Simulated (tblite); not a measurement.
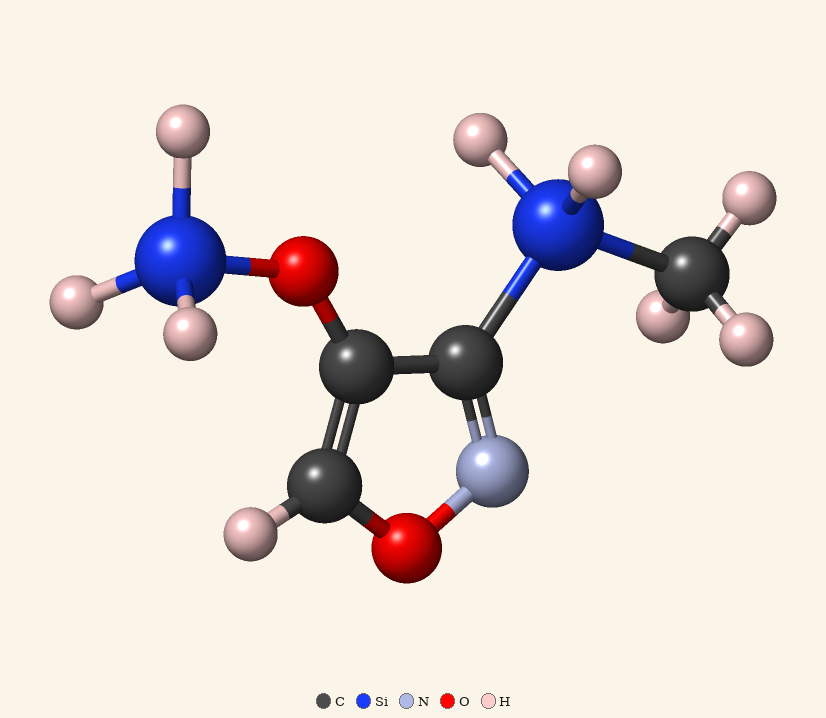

Source: calculation with tblite.

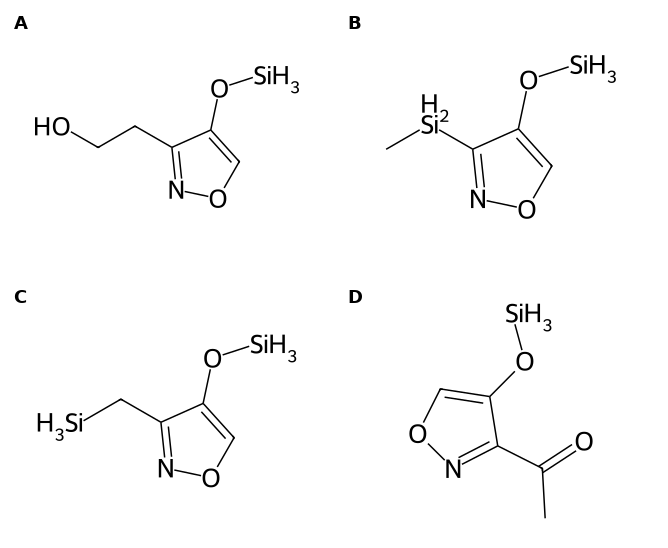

Which structural formula matches the 3D model?

B, `C[SiH2]c1nocc1O[SiH3]`.

Time and hardware: 4 timed runs behind this (inputs of 17 to 19 atoms) took 1.1 to 1.4 s of wall time each, on one thread of Arm Neoverse N1. The hosts were shared, so the times are rough.
